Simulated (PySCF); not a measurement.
# C3H8AlBr: core binding energies at several levels of theory, part 2 of 3

PySCF 2.14.0. Atoms count from 0.

**6. Core-electron binding energies: PBE, X2C**

What the job is given:

```
{"job": {"kind": "xps", "xc": "PBE"}, "charge": 0, "multiplicity": 1}
C     -0.132946    -0.706848    -1.278448
C     -0.342160    -0.340306     0.194388
C     -0.951569     1.057930     0.333865
Al     1.357899    -0.452659     1.174121
Br     2.937722     1.031348     0.503447
H      0.236114    -1.737546    -1.412727
H      0.591800    -0.031500    -1.763577
H     -1.077214    -0.625949    -1.846125
H     -1.033081    -1.076145     0.646597
H     -0.277898     1.831595    -0.071112
H     -1.167039     1.326505     1.381374
H     -1.903335     1.134925    -0.221922
H      1.766481    -1.430221     2.351876
```

Method: delta-SCF UKS PBE, pcX-2 on the ionised atom, pcseg-1 elsewhere, spin-free X2C.

Output:

```text
ground state, core basis on atom 0 (C), 158 functions
  cycle   1  E = -2959.92028715  |g| = 5.78e-01
  cycle   2  E = -2959.72252195  |g| = 1.01e+00
  cycle   3  E = -2960.01732123  |g| = 1.01e-01
  cycle   4  E = -2960.02009651  |g| = 4.29e-02
  cycle   5  E = -2960.02054681  |g| = 1.27e-02
  cycle   6  E = -2960.02059882  |g| = 1.58e-03
  cycle   7  E = -2960.02059955  |g| = 4.74e-04
  E(ground) = -2960.02388639 Eh
hole in C 1s of atom 0
  cycle   1  E = -2948.81264462  |g| = 1.52e+00
  cycle   2  E = -2947.64824761  |g| = 2.11e+00
  cycle   3  E = -2949.30531719  |g| = 3.58e-01
  cycle   4  E = -2949.34547818  |g| = 1.98e-01
  cycle   5  E = -2949.36688934  |g| = 7.06e-02
  cycle   6  E = -2949.36984677  |g| = 1.34e-02
  cycle   7  E = -2949.36994717  |g| = 4.64e-03
  cycle   8  E = -2949.36995772  |g| = 1.36e-03
  cycle   9  E = -2949.36995915  |g| = 3.40e-04
  E(ion) = -2949.37323556 Eh   <S^2> = 0.7608   hole on atom = 1.000   binding energy = 289.819 eV
ground state, core basis on atom 1 (C), 158 functions
  cycle   1  E = -2960.02263038  |g| = 7.28e-02
  cycle   2  E = -2960.02246067  |g| = 3.05e-02
  cycle   3  E = -2960.02223937  |g| = 4.19e-02
  cycle   4  E = -2960.02270272  |g| = 1.87e-03
  cycle   5  E = -2960.02270310  |g| = 4.45e-04
  E(ground) = -2960.02589155 Eh
hole in C 1s of atom 1
  cycle   1  E = -2948.81532666  |g| = 1.53e+00
  cycle   2  E = -2947.47530833  |g| = 2.24e+00
  cycle   3  E = -2949.32325494  |g| = 3.75e-01
  cycle   4  E = -2949.36168964  |g| = 2.20e-01
  cycle   5  E = -2949.39202119  |g| = 7.23e-02
  cycle   6  E = -2949.39555821  |g| = 9.32e-03
  cycle   7  E = -2949.39560042  |g| = 4.30e-03
  cycle   8  E = -2949.39560993  |g| = 9.47e-04
  cycle   9  E = -2949.39560969  |g| = 2.66e-04
  E(ion) = -2949.39879367 Eh   <S^2> = 0.7615   hole on atom = 1.000   binding energy = 289.178 eV
ground state, core basis on atom 3 (Al), 169 functions
  cycle   1  E = -2960.06487514  |g| = 2.27e-01
  cycle   2  E = -2960.06474277  |g| = 4.50e-02
  cycle   3  E = -2960.06432792  |g| = 5.55e-02
  cycle   4  E = -2960.06505944  |g| = 1.16e-02
  cycle   5  E = -2960.06509121  |g| = 1.78e-03
  cycle   6  E = -2960.06509053  |g| = 2.45e-04
  E(ground) = -2960.06850017 Eh
hole in Al 1s of atom 3
  cycle   1  E = -2901.54124198  |g| = 4.04e+00
  cycle   2  E = -2900.34594018  |g| = 2.61e+00
  cycle   3  E = -2901.61584879  |g| = 1.09e+00
  cycle   4  E = -2902.44267673  |g| = 4.52e-01
  cycle   5  E = -2902.56909494  |g| = 1.15e-01
  cycle   6  E = -2902.57108177  |g| = 9.33e-02
  cycle   7  E = -2902.57577562  |g| = 2.12e-02
  cycle   8  E = -2902.57605750  |g| = 5.41e-03
  cycle   9  E = -2902.57607355  |g| = 1.45e-03
  cycle  10  E = -2902.57607332  |g| = 3.82e-04
  E(ion) = -2902.57950412 Eh   <S^2> = 0.7517   hole on atom = 1.000   binding energy = 1564.355 eV
hole in Al 2p of atom 3
  cycle   1  E = -2956.81817694  |g| = 1.08e+00
  cycle   2  E = -2955.87786257  |g| = 1.51e+00
  cycle   3  E = -2956.88921564  |g| = 5.14e-01
  cycle   4  E = -2957.09530709  |g| = 1.15e-01
  cycle   5  E = -2957.10036960  |g| = 6.76e-02
  cycle   6  E = -2957.10267231  |g| = 2.72e-02
  cycle   7  E = -2957.10313186  |g| = 6.02e-03
  cycle   8  E = -2957.10315571  |g| = 1.85e-03
  cycle   9  E = -2957.10315858  |g| = 6.99e-04
  cycle  10  E = -2957.10315948  |g| = 8.49e-05
  E(ion) = -2957.10659243 Eh   <S^2> = 0.7534   hole on atom = 1.003   binding energy = 80.598 eV
  2p3/2 = 80.273 eV   2p1/2 = 80.753 eV
```

Run time: 19 s. Hardware: 1 thread of Arm Neoverse V1, shared host; peak memory 0.61 GiB.

The holes in one table. −ε is the ground-state orbital energy:

```csv
hole,stands for,environment,ΔSCF (eV; 2p as the shell's mean),−ε (eV),⟨S²⟩
C1s on C0,"C0, C2",methyl carbon,289.82,269.1,0.761
C1s on C1,C1,sp3 CH bonded to Al,289.18,269.1,0.761
Al1s on Al3,Al3,"aluminium bonded to C, Br, H",1564.36,1510.0,0.752
Al2p on Al3,Al3,"aluminium bonded to C, Br, H",80.43,69.2,0.753
```

Each hole run stands for the others of its class of like atoms.

With the spin-orbit splitting: Al3 2p3/2 80.27, 2p1/2 80.75 eV. The table gives each 2p level as the mean over the whole 2p shell (two parts 2p3/2, one part 2p1/2), which differs a little from the single hole in the log.

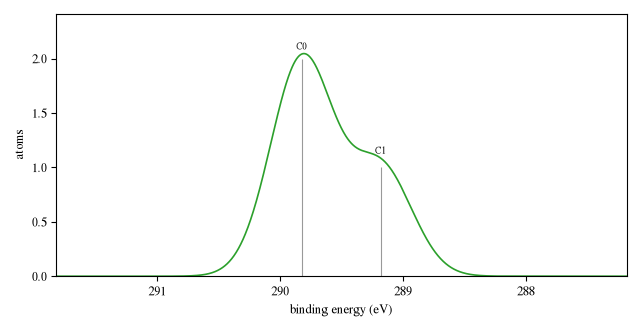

The C1s photoelectron lines, weighted by the number of atoms. Lines are broadened to a width of 0.60 eV (Gaussian).

**7. X-ray photoelectron lines: HF, X2C**

Settings changed since step 6:

```diff
@@ -1,2 +1,2 @@
-{"job": {"kind": "xps", "xc": "PBE"}, "charge": 0, "multiplicity": 1}
+{"job": {"kind": "xps", "xc": "HF"}, "charge": 0, "multiplicity": 1}
 C     -0.132946    -0.706848    -1.278448
```

Method: delta-SCF UKS HF, pcX-2 on the ionised atom, pcseg-1 elsewhere, spin-free X2C.

Output:

```text
ground state, core basis on atom 0 (C), 158 functions
  cycle   1  E = -2957.48758329  |g| = 3.70e-01
  cycle   2  E = -2957.54111800  |g| = 1.24e-01
  cycle   3  E = -2957.54630140  |g| = 4.11e-02
  cycle   4  E = -2957.54699407  |g| = 7.84e-03
  cycle   5  E = -2957.54701458  |g| = 2.01e-03
  cycle   6  E = -2957.54701698  |g| = 4.90e-04
  E(ground) = -2957.54701698 Eh
hole in C 1s of atom 0
  cycle   1  E = -2946.31451289  |g| = 1.49e+00
  cycle   2  E = -2946.67070135  |g| = 7.65e-01
  cycle   3  E = -2946.86371535  |g| = 1.03e-01
  cycle   4  E = -2946.86835259  |g| = 2.16e-02
  cycle   5  E = -2946.86896972  |g| = 1.40e-02
  cycle   6  E = -2946.86937392  |g| = 7.23e-03
  cycle   7  E = -2946.86950473  |g| = 2.18e-03
  cycle   8  E = -2946.86951556  |g| = 6.02e-04
  cycle   9  E = -2946.86951608  |g| = 2.28e-04
  E(ion) = -2946.86951608 Eh   <S^2> = 0.7881   hole on atom = 1.000   binding energy = 290.550 eV
ground state, core basis on atom 1 (C), 158 functions
  cycle   1  E = -2957.55210078  |g| = 2.94e-02
  cycle   2  E = -2957.55222437  |g| = 5.26e-03
  cycle   3  E = -2957.55223231  |g| = 2.36e-03
  cycle   4  E = -2957.55223392  |g| = 4.17e-04
  E(ground) = -2957.55223392 Eh
hole in C 1s of atom 1
  cycle   1  E = -2946.33065374  |g| = 1.50e+00
  cycle   2  E = -2946.65516179  |g| = 8.54e-01
  cycle   3  E = -2946.90164710  |g| = 1.14e-01
  cycle   4  E = -2946.90747226  |g| = 2.21e-02
  cycle   5  E = -2946.90809849  |g| = 1.34e-02
  cycle   6  E = -2946.90846384  |g| = 6.92e-03
  cycle   7  E = -2946.90858813  |g| = 2.13e-03
  cycle   8  E = -2946.90859823  |g| = 6.52e-04
  cycle   9  E = -2946.90859904  |g| = 2.78e-04
  E(ion) = -2946.90859904 Eh   <S^2> = 0.7884   hole on atom = 1.000   binding energy = 289.628 eV
ground state, core basis on atom 3 (Al), 169 functions
  cycle   1  E = -2957.59365993  |g| = 6.42e-02
  cycle   2  E = -2957.59387614  |g| = 9.40e-03
  cycle   3  E = -2957.59389362  |g| = 4.35e-03
  cycle   4  E = -2957.59389889  |g| = 6.48e-04
  cycle   5  E = -2957.59389911  |g| = 1.47e-04
  E(ground) = -2957.59389911 Eh
hole in Al 1s of atom 3
  cycle   1  E = -2898.97468950  |g| = 3.96e+00
  cycle   2  E = -2899.85872991  |g| = 9.83e-01
  cycle   3  E = -2899.96398643  |g| = 1.07e-01
  cycle   4  E = -2899.96899437  |g| = 3.36e-02
  cycle   5  E = -2899.96975905  |g| = 6.69e-03
  cycle   6  E = -2899.96982969  |g| = 2.09e-03
  cycle   7  E = -2899.96984039  |g| = 1.01e-03
  cycle   8  E = -2899.96984263  |g| = 5.14e-04
  cycle   9  E = -2899.96984333  |g| = 2.38e-04
  E(ion) = -2899.96984333 Eh   <S^2> = 0.7543   hole on atom = 1.000   binding energy = 1568.030 eV
hole in Al 2p of atom 3
  cycle   1  E = -2954.36683343  |g| = 1.06e+00
  cycle   2  E = -2954.60342013  |g| = 3.61e-01
  cycle   3  E = -2954.63631072  |g| = 4.94e-02
  cycle   4  E = -2954.63776485  |g| = 1.60e-02
  cycle   5  E = -2954.63801609  |g| = 4.70e-03
  cycle   6  E = -2954.63806104  |g| = 1.50e-03
  cycle   7  E = -2954.63806627  |g| = 8.21e-04
  cycle   8  E = -2954.63806787  |g| = 4.18e-04
  E(ion) = -2954.63806787 Eh   <S^2> = 0.7542   hole on atom = 1.003   binding energy = 80.432 eV
  2p3/2 = 80.248 eV   2p1/2 = 80.652 eV
```

Wall time 26 s (1 thread of Arm Neoverse V1, shared host); peak memory 0.76 GiB.

Binding energies by hole, beside the orbital energy of the ground state; the difference holds orbital relaxation and, for a density functional, its self-interaction error:

```csv
hole,stands for,environment,ΔSCF (eV; 2p as the shell's mean),−ε (eV),⟨S²⟩
C1s on C0,"C0, C2",methyl carbon,290.55,305.7,0.788
C1s on C1,C1,sp3 CH bonded to Al,289.63,305.3,0.788
Al1s on Al3,Al3,"aluminium bonded to C, Br, H",1568.03,1595.1,0.754
Al2p on Al3,Al3,"aluminium bonded to C, Br, H",80.38,87.8,0.754
```

Each hole run stands for the others of its class of like atoms.

With the spin-orbit splitting: Al3 2p3/2 80.25, 2p1/2 80.65 eV. The table gives each 2p level as the mean over the whole 2p shell (two parts 2p3/2, one part 2p1/2), which differs a little from the single hole in the log.

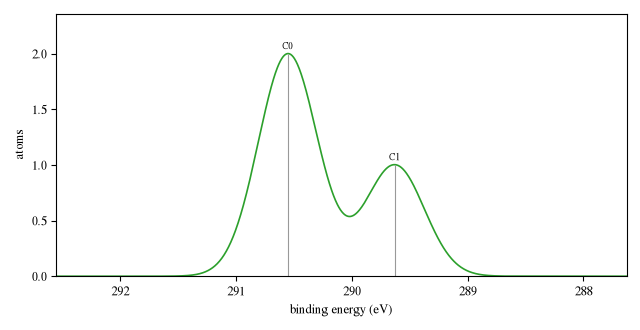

The C1s photoelectron lines, weighted by the number of atoms. Lines are broadened to a width of 0.60 eV (Gaussian).

**8. X-ray photoelectron lines: SCAN, X2C**

Settings changed since step 7:

```diff
@@ -1,2 +1,2 @@
-{"job": {"kind": "xps", "xc": "HF"}, "charge": 0, "multiplicity": 1}
+{"job": {"kind": "xps", "basis": "pcX-1"}, "charge": 0, "multiplicity": 1}
 C     -0.132946    -0.706848    -1.278448
```

With the program's defaults for keys left out, this is: delta-SCF UKS SCAN, pcX-1 on the ionised atom, pcseg-1 elsewhere, spin-free X2C.

Output:

```text
ground state, core basis on atom 0 (C), 137 functions
  cycle   1  E = -2960.50766247  |g| = 5.38e-01
  cycle   2  E = -2960.41065698  |g| = 7.89e-01
  cycle   3  E = -2960.59173293  |g| = 7.34e-02
  cycle   4  E = -2960.59317178  |g| = 3.03e-02
  cycle   5  E = -2960.59341664  |g| = 9.90e-03
  cycle   6  E = -2960.59344686  |g| = 1.38e-03
  cycle   7  E = -2960.59344578  |g| = 3.90e-04
  E(ground) = -2960.77641679 Eh
hole in C 1s of atom 0
  cycle   1  E = -2949.35246522  |g| = 1.50e+00
  cycle   2  E = -2948.71981982  |g| = 1.77e+00
  cycle   3  E = -2949.86721136  |g| = 3.28e-01
  cycle   4  E = -2949.90869598  |g| = 8.50e-02
  cycle   5  E = -2949.91175452  |g| = 4.30e-02
  cycle   6  E = -2949.91283643  |g| = 7.81e-03
  cycle   7  E = -2949.91287098  |g| = 3.93e-03
  cycle   8  E = -2949.91288335  |g| = 1.77e-03
  cycle   9  E = -2949.91288485  |g| = 6.26e-04
  cycle  10  E = -2949.91288506  |g| = 2.00e-04
  E(ion) = -2950.09493083 Eh   <S^2> = 0.7689   hole on atom = 1.000   binding energy = 290.658 eV
ground state, core basis on atom 1 (C), 137 functions
  cycle   1  E = -2960.59392411  |g| = 4.56e-02
  cycle   2  E = -2960.59353163  |g| = 5.84e-02
  cycle   3  E = -2960.59438495  |g| = 4.58e-03
  cycle   4  E = -2960.59438627  |g| = 3.63e-03
  cycle   5  E = -2960.59438929  |g| = 5.36e-04
  cycle   6  E = -2960.59438941  |g| = 9.63e-05
  E(ground) = -2960.77735151 Eh
hole in C 1s of atom 1
  cycle   1  E = -2949.35741841  |g| = 1.52e+00
  cycle   2  E = -2948.49539543  |g| = 1.93e+00
  cycle   3  E = -2949.88114038  |g| = 3.63e-01
  cycle   4  E = -2949.93076127  |g| = 1.25e-01
  cycle   5  E = -2949.93932534  |g| = 5.45e-02
  cycle   6  E = -2949.94139070  |g| = 6.39e-03
  cycle   7  E = -2949.94141370  |g| = 3.60e-03
  cycle   8  E = -2949.94142374  |g| = 1.32e-03
  cycle   9  E = -2949.94142429  |g| = 5.64e-04
  cycle  10  E = -2949.94142260  |g| = 1.59e-04
  E(ion) = -2950.12288708 Eh   <S^2> = 0.7687   hole on atom = 1.000   binding energy = 289.923 eV
ground state, core basis on atom 3 (Al), 149 functions
  cycle   1  E = -2960.66972906  |g| = 1.56e-01
  cycle   2  E = -2960.66952180  |g| = 5.56e-02
  cycle   3  E = -2960.66944883  |g| = 4.90e-02
  cycle   4  E = -2960.67007850  |g| = 9.86e-03
  cycle   5  E = -2960.67009933  |g| = 1.14e-03
  cycle   6  E = -2960.67010057  |g| = 1.30e-04
  E(ground) = -2960.81619286 Eh
hole in Al 1s of atom 3
  cycle   1  E = -2902.06153773  |g| = 3.97e+00
  cycle   2  E = -2901.50845152  |g| = 2.26e+00
  cycle   3  E = -2902.39116692  |g| = 9.18e-01
  cycle   4  E = -2903.00711646  |g| = 3.01e-01
  cycle   5  E = -2903.06496150  |g| = 6.82e-02
  cycle   6  E = -2903.06618463  |g| = 4.63e-02
  cycle   7  E = -2903.06733019  |g| = 1.11e-02
  cycle   8  E = -2903.06740494  |g| = 2.77e-03
  cycle   9  E = -2903.06740870  |g| = 1.04e-03
  cycle  10  E = -2903.06741263  |g| = 1.92e-04
  E(ion) = -2903.21612712 Eh   <S^2> = 0.7522   hole on atom = 1.000   binding energy = 1567.378 eV
hole in Al 2p of atom 3
  cycle   1  E = -2957.39571789  |g| = 1.07e+00
  cycle   2  E = -2956.86291779  |g| = 1.24e+00
  cycle   3  E = -2957.52024253  |g| = 4.37e-01
  cycle   4  E = -2957.67370223  |g| = 7.80e-02
  cycle   5  E = -2957.67602169  |g| = 4.07e-02
  cycle   6  E = -2957.67675786  |g| = 2.10e-02
  cycle   7  E = -2957.67702055  |g| = 4.14e-03
  cycle   8  E = -2957.67703103  |g| = 1.27e-03
  cycle   9  E = -2957.67702802  |g| = 4.42e-04
  E(ion) = -2957.82872063 Eh   <S^2> = 0.7539   hole on atom = 1.003   binding energy = 81.293 eV
  2p3/2 = 80.833 eV   2p1/2 = 81.402 eV
```

Wall time 25 s (1 thread of Arm Neoverse V1, shared host); peak memory 0.54 GiB.

The holes in one table. −ε is the ground-state orbital energy:

```csv
hole,stands for,environment,ΔSCF (eV; 2p as the shell's mean),−ε (eV),⟨S²⟩
C1s on C0,"C0, C2",methyl carbon,290.66,273.5,0.769
C1s on C1,C1,sp3 CH bonded to Al,289.92,273.4,0.769
Al1s on Al3,Al3,"aluminium bonded to C, Br, H",1567.38,1518.7,0.752
Al2p on Al3,Al3,"aluminium bonded to C, Br, H",81.02,71.3,0.754
```

Each hole run stands for the others of its class of like atoms.

With the spin-orbit splitting: Al3 2p3/2 80.83, 2p1/2 81.40 eV. The table gives each 2p level as the mean over the whole 2p shell (two parts 2p3/2, one part 2p1/2), which differs a little from the single hole in the log.

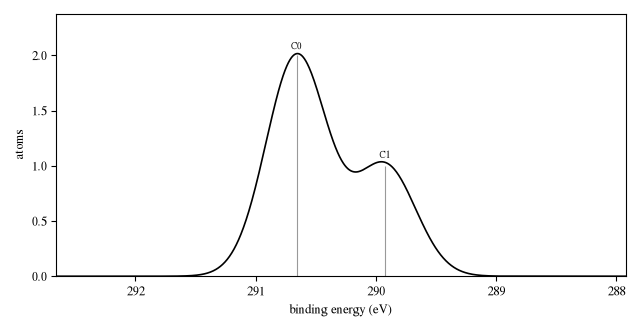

The C1s photoelectron lines, weighted by the number of atoms. Lines are broadened to a width of 0.60 eV (Gaussian).

**9. X-ray photoelectron lines: SCAN, X2C**

Settings changed since step 8:

```diff
@@ -1,2 +1,2 @@
-{"job": {"kind": "xps", "basis": "pcX-1"}, "charge": 0, "multiplicity": 1}
+{"job": {"kind": "xps", "basis": "def2-TZVP"}, "charge": 0, "multiplicity": 1}
 C     -0.132946    -0.706848    -1.278448
```

Level: delta-SCF UKS SCAN, def2-TZVP on the ionised atom, pcseg-1 elsewhere, spin-free X2C.

Output:

```text
ground state, core basis on atom 0 (C), 144 functions
  cycle   1  E = -2960.52240286  |g| = 5.48e-01
  cycle   2  E = -2960.41606305  |g| = 8.15e-01
  cycle   3  E = -2960.60926439  |g| = 7.86e-02
  cycle   4  E = -2960.61097415  |g| = 3.11e-02
  cycle   5  E = -2960.61121992  |g| = 1.03e-02
  cycle   6  E = -2960.61125235  |g| = 1.60e-03
  cycle   7  E = -2960.61125187  |g| = 4.41e-04
  E(ground) = -2960.79466489 Eh
hole in C 1s of atom 0
  cycle   1  E = -2949.36881520  |g| = 1.47e+00
  cycle   2  E = -2948.75186794  |g| = 1.64e+00
  cycle   3  E = -2949.85288608  |g| = 3.70e-01
  cycle   4  E = -2949.91205784  |g| = 8.71e-02
  cycle   5  E = -2949.91564912  |g| = 3.94e-02
  cycle   6  E = -2949.91653432  |g| = 8.84e-03
  cycle   7  E = -2949.91658856  |g| = 3.89e-03
  cycle   8  E = -2949.91660021  |g| = 2.01e-03
  cycle   9  E = -2949.91660156  |g| = 6.04e-04
  cycle  10  E = -2949.91660230  |g| = 2.62e-04
  E(ion) = -2950.09868632 Eh   <S^2> = 0.7678   hole on atom = 1.000   binding energy = 291.052 eV
ground state, core basis on atom 1 (C), 144 functions
  cycle   1  E = -2960.61407699  |g| = 2.14e-02
  cycle   2  E = -2960.61403327  |g| = 2.47e-02
  cycle   3  E = -2960.61419603  |g| = 2.48e-03
  cycle   4  E = -2960.61419542  |g| = 8.27e-04
  cycle   5  E = -2960.61419405  |g| = 2.91e-04
  E(ground) = -2960.79752541 Eh
hole in C 1s of atom 1
  cycle   1  E = -2949.37507574  |g| = 1.48e+00
  cycle   2  E = -2948.53253124  |g| = 1.80e+00
  cycle   3  E = -2949.86292564  |g| = 4.09e-01
  cycle   4  E = -2949.93503291  |g| = 1.21e-01
  cycle   5  E = -2949.94328339  |g| = 5.35e-02
  cycle   6  E = -2949.94526566  |g| = 6.87e-03
  cycle   7  E = -2949.94529673  |g| = 3.35e-03
  cycle   8  E = -2949.94530685  |g| = 1.56e-03
  cycle   9  E = -2949.94531001  |g| = 5.76e-04
  cycle  10  E = -2949.94531001  |g| = 2.20e-04
  E(ion) = -2950.12667253 Eh   <S^2> = 0.7679   hole on atom = 1.000   binding energy = 290.369 eV
ground state, core basis on atom 3 (Al), 146 functions
  cycle   1  E = -2960.63712262  |g| = 3.69e-02
  cycle   2  E = -2960.63705207  |g| = 3.48e-02
  cycle   3  E = -2960.63732753  |g| = 7.60e-03
  cycle   4  E = -2960.63734945  |g| = 1.38e-03
  cycle   5  E = -2960.63734931  |g| = 8.44e-04
  cycle   6  E = -2960.63734812  |g| = 9.75e-05
  E(ground) = -2960.78449261 Eh
hole in Al 1s of atom 3
  cycle   1  E = -2902.01687372  |g| = 2.90e+00
  cycle   2  E = -2901.49526788  |g| = 1.97e+00
  cycle   3  E = -2902.38767521  |g| = 8.04e-01
  cycle   4  E = -2902.91780489  |g| = 1.67e-01
  cycle   5  E = -2902.93229240  |g| = 6.44e-02
  cycle   6  E = -2902.93455407  |g| = 2.51e-02
  cycle   7  E = -2902.93486691  |g| = 8.98e-03
  cycle   8  E = -2902.93491190  |g| = 2.94e-03
  cycle   9  E = -2902.93491715  |g| = 8.51e-04
  cycle  10  E = -2902.93491731  |g| = 1.94e-04
  E(ion) = -2903.08432336 Eh   <S^2> = 0.7520   hole on atom = 1.000   binding energy = 1570.102 eV
hole in Al 2p of atom 3
  cycle   1  E = -2957.36375622  |g| = 1.05e+00
  cycle   2  E = -2956.86627099  |g| = 1.18e+00
  cycle   3  E = -2957.47595843  |g| = 4.44e-01
  cycle   4  E = -2957.63640091  |g| = 6.46e-02
  cycle   5  E = -2957.63805130  |g| = 3.53e-02
  cycle   6  E = -2957.63861902  |g| = 1.76e-02
  cycle   7  E = -2957.63880589  |g| = 3.83e-03
  cycle   8  E = -2957.63881501  |g| = 1.11e-03
  cycle   9  E = -2957.63881556  |g| = 4.67e-04
  E(ion) = -2957.79195359 Eh   <S^2> = 0.7538   hole on atom = 1.004   binding energy = 81.431 eV
  2p3/2 = 80.969 eV   2p1/2 = 81.536 eV
```

Wall time 27 s (1 thread of Arm Neoverse V1, shared host); peak memory 0.54 GiB.

Binding energies by hole, beside the orbital energy of the ground state; the difference holds orbital relaxation and, for a density functional, its self-interaction error:

```csv
hole,stands for,environment,ΔSCF (eV; 2p as the shell's mean),−ε (eV),⟨S²⟩
C1s on C0,"C0, C2",methyl carbon,291.05,273.5,0.768
C1s on C1,C1,sp3 CH bonded to Al,290.37,273.5,0.768
Al1s on Al3,Al3,"aluminium bonded to C, Br, H",1570.10,1519.4,0.752
Al2p on Al3,Al3,"aluminium bonded to C, Br, H",81.16,71.3,0.754
```

Each hole run stands for the others of its class of like atoms.

With the spin-orbit splitting: Al3 2p3/2 80.97, 2p1/2 81.54 eV. The table gives each 2p level as the mean over the whole 2p shell (two parts 2p3/2, one part 2p1/2), which differs a little from the single hole in the log.

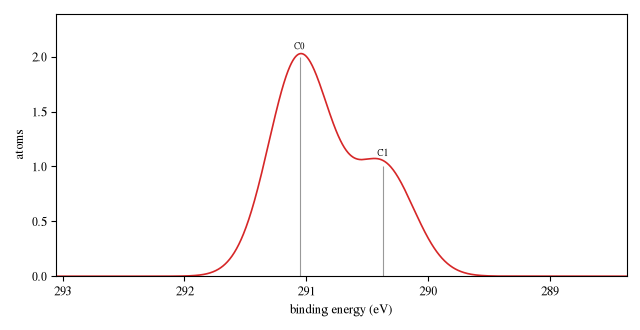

The C1s photoelectron lines, weighted by the number of atoms. Lines are broadened to a width of 0.60 eV (Gaussian).

(Continued in part 3 of 3.)
